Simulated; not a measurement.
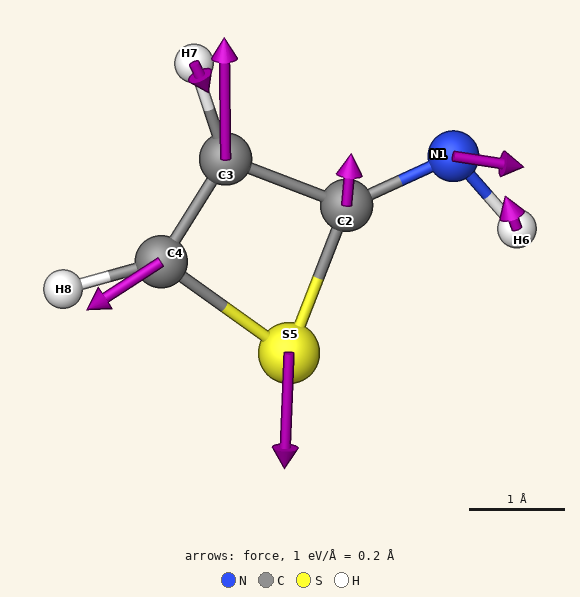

Starting geometry of C₃H₃NS with the computed forces as purple arrows. The picture is a ball-and-stick view, seen at a tilt.

The run was meant to prepare an end point of a later path (torsion) calculation, from a guessed geometry; whether the relaxed structure still is that end point isn't judged here.

The calculation used RKS r2SCAN-D4/6-31G. Settings: no spin polarisation; force threshold 0.015 eV/Å; at most 40 steps.

Is this structure relaxed? If not, where do the atoms go?

Answer. It isn't relaxed: the largest force vector, on C3, is 6.85 eV/Å. The final displacements follow the starting forces only in part (cosine between the two patterns 0.51). The atom that moves furthest after the best rigid fit is S5 (0.35 Å). By element the largest moves are S 0.35 Å, H 0.29 Å, C 0.07 Å, N 0.06 Å. Some distances before and after: C2–S5 1.710 → 2.104 Å, N1–H6 1.097 → 1.019 Å, C3–C4 1.287 → 1.358 Å, C3–H7 1.147 → 1.083 Å. Bond angles that change, for instance: C2–N1–H6 106.8° → 122.1°, C3–C4–S5 95.9° → 103.6°, C2–C3–H7 132.6° → 127.0°. After 8 accepted moves (9 points after the start) the energy has fallen by 27.2 kcal/mol. Largest force component: 5.7 eV/Å at the start, 0.011 eV/Å at the end. The line search rejected the trial step at point 8 of the run, counted from 0. The run took 17 s on 1 thread of AMD EPYC 9R45 96-Core Processor (Zen 5) (shared host), peak memory 0.16 GiB.
